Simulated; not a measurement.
InHF (SMILES [F][InH]): the vertical ionisation energy, rung by rung

InHF has 3 atoms, charge 0, and is taken as a doublet. As SMILES, `[F][InH]`. Geometry: relaxed at PBE0-D4/def2-TZVP.

```xyz
3

F     1.0884    0.9895    0.6943
In   -0.5225    0.3551   -0.2448
H    -0.5769   -1.4094   -0.4628
```

Quantity: the vertical ionisation energy (to the singlet cation), in eV. The values are calculated.

```
           level                    kind  program  value (eV)  less FCI/STO-3G  CPU time (all runs)
   USVWN5/STO-3G                     LDA  unnamed        4.94            +1.06                2.7 s
   UB3LYP/STO-3G           global hybrid  unnamed        5.07            +1.19                4.2 s
    UPBE0/STO-3G           global hybrid  unnamed        5.04            +1.16                  4 s
U-wB97M-V/STO-3G  range-separated hybrid  unnamed        4.82            +0.94                 42 s
   UHSE06/STO-3G  range-separated hybrid  unnamed        5.03            +1.15                4.7 s
 UCCSD(T)/STO-3G   coupled cluster or CI  unnamed        3.89            +0.01                1.5 s
    UCCSD/STO-3G   coupled cluster or CI  unnamed        4.04            +0.16                1.4 s
   UCCSDT/STO-3G   coupled cluster or CI  unnamed        3.89            +0.01                2.8 s
      FCI/STO-3G      exact in the basis  unnamed        3.88             0.00                4.5 s
```

FCI/STO-3G is exact within its basis and frozen core, so for wave-function methods in that basis the difference is their error; functionals converge differently with the basis, so for them it is only a difference. All-electron rows without a relativistic Hamiltonian named are non-relativistic. Spin-orbit coupling, which can split open shells on such heavy atoms by tenths of an eV, is left out. The values span 3.88 to 5.07 eV. All rows use very small basis sets, so none should be taken for the real molecule's value. In the correlated wave-function rows the outer d shell of In is correlated, in sets not made for it. In so small a basis fixed costs decide the times, and correlated methods can beat functionals. CPU times are rough (shared hosts).

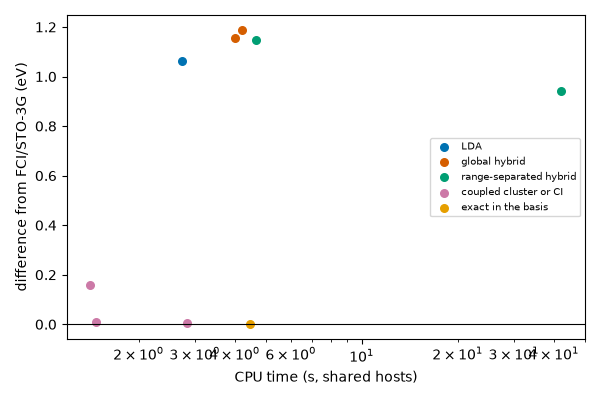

Difference from FCI/STO-3G against processor time, one point a level.

Cost: 18 timed runs behind this (inputs of 3 atoms) needed 0.56 to 26 s of wall time each (median 1.6 s), on one thread of Arm Neoverse V2. Launch command of the longest: `dft run in.yaml --threads 1 --pin off --max-ram 2610MiB --events-out events.jsonl --progress --plain --runs-dir runs`. The machines were shared, so the times are rough. The program was a development build.
